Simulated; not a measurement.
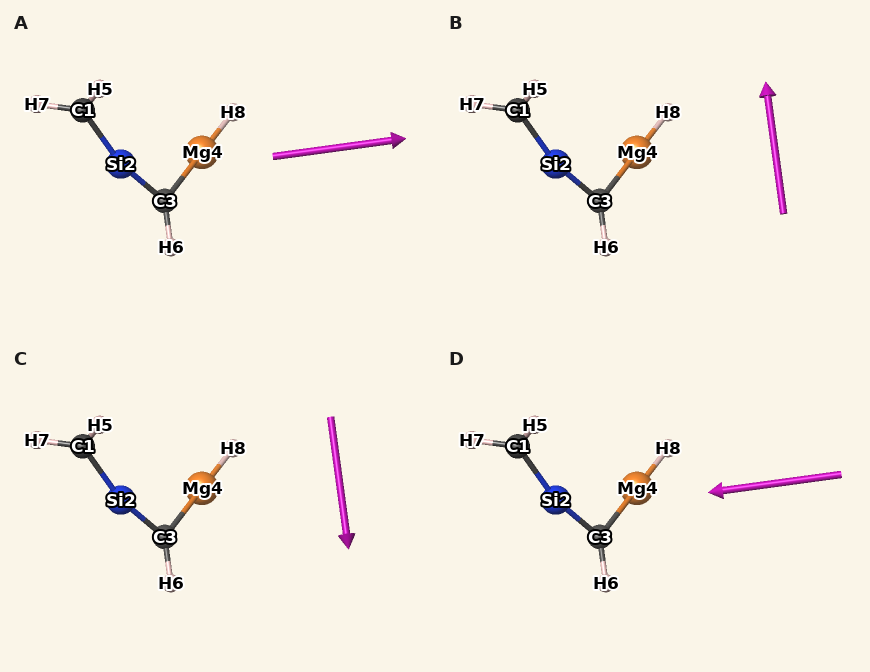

The same molecule four times, each with an arrow. Computed geometry: PBE0-D4/def2-TZVP optimisation. No frequency run is at hand to confirm it as a minimum. Level of theory: RKS PBE0-D4/def2-TZVP.

### Which arrow points along the dipole moment, from the negative to the positive end?

C. The dipole moment is 1.07 D; it points from the side of H5, H7 to the side of H6 (the outermost atoms at the two ends).

Run time: the PBE0-D4/def2-TZVP run behind this (8 atoms in its input) needed 79 s (wall time) on 2 threads of Intel Xeon Platinum 8175M. The host was shared, and the program was a development build.
